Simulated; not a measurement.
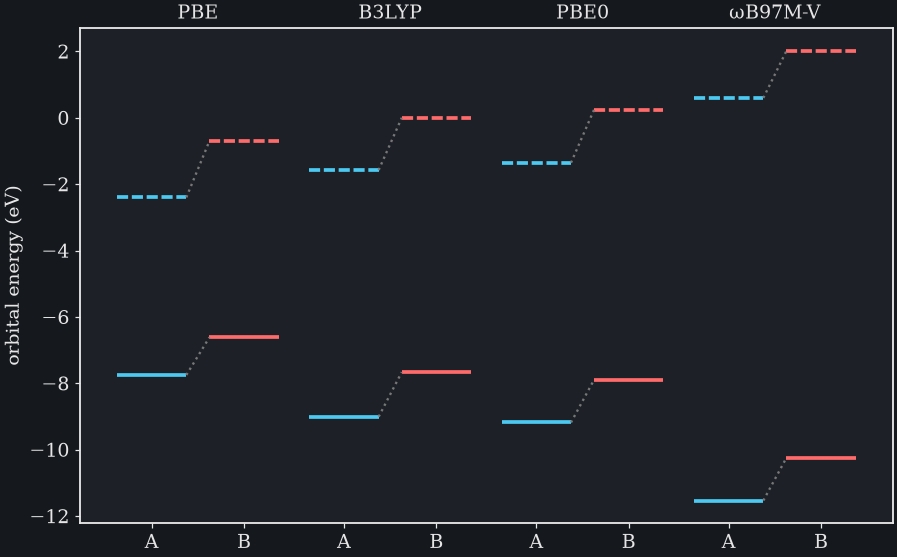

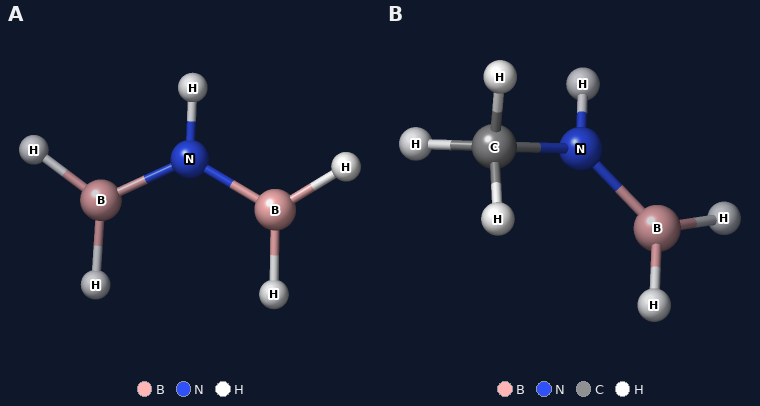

One change: A, B₂NH₅ (SMILES BNB), becomes B, CH₆BN (SMILES BNC). BH₂ on N is replaced by CH₃. HOMO (solid) and LUMO (dashed) computed in def2-TZVPP at PBE0-D4/def2-TZVP geometries, both minima by their frequencies, gas phase. Empty levels above zero depend strongly on the basis.

Question: What does the change do to HOMO and LUMO?

Answer: PBE: the HOMO rises by 1.13 eV, the LUMO rises by 1.70 eV, and the separation goes from 5.35 to 5.92 eV. B3LYP: the HOMO rises by 1.34 eV, the LUMO rises by 1.58 eV, and the separation goes from 7.43 to 7.66 eV. PBE0: the HOMO rises by 1.29 eV, the LUMO rises by 1.60 eV, and the separation goes from 7.83 to 8.14 eV. ωB97M-V: the HOMO rises by 1.29 eV, the LUMO rises by 1.42 eV, and the separation goes from 12.13 to 12.26 eV.

Question: Do the functionals agree on the effect?

Answer: They agree on the direction for both levels; the HOMO shift lies between 1.13 and 1.34 eV and the LUMO shift between 1.42 and 1.70 eV, while the separations themselves differ by up to 6.8 eV between functionals.
